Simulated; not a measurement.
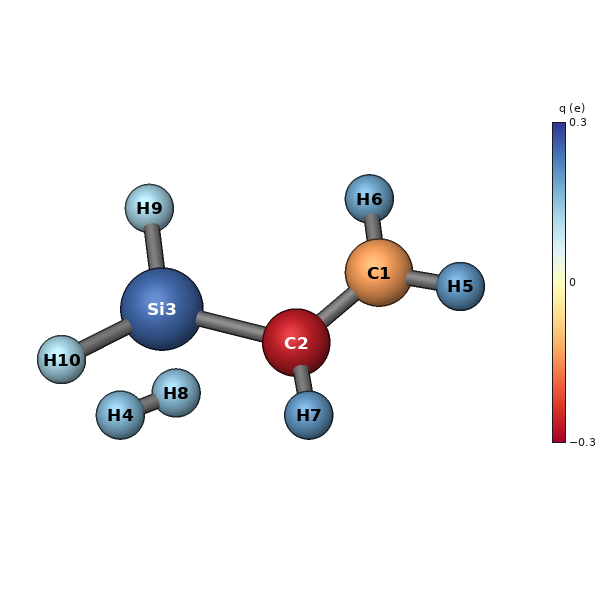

Atoms are coloured by their Mulliken charges. The species has charge +1 and is a spin singlet. The computed structure is the end point of a PBE0-D4/def2-TZVP optimisation. No frequency run is at hand to confirm it as a minimum. Method: RKS PBE0-D4/def2-TZVP.

Which atom carries the highest charge (most positive or least negative)?

Answer. Si3 (0.25 e).

And the lowest?

Answer. C2 (−0.26 e).

List the Mulliken charges.

```json
{"atom": "C1", "value (e)": "−0.13"}
{"atom": "C2", "value (e)": "−0.26"}
{"atom": "Si3", "value (e)": "0.25"}
{"atom": "H4", "value (e)": "0.16"}
{"atom": "H5", "value (e)": "0.20"}
{"atom": "H6", "value (e)": "0.18"}
{"atom": "H7", "value (e)": "0.20"}
{"atom": "H8", "value (e)": "0.15"}
{"atom": "H9", "value (e)": "0.13"}
{"atom": "H10", "value (e)": "0.12"}
```

Mulliken values depend strongly on the basis set and can even reverse the polarity of a bond.

Run time: the PBE0-D4/def2-TZVP run behind this (10 atoms in its input) took 43 s of wall time on 2 threads of Arm Neoverse V1. The command was `dft run in.yaml --threads 2 --pin off --events-out ev --progress --plain --max-ram 4352MiB`. The host was shared, so the time is rough. The program was a development build.
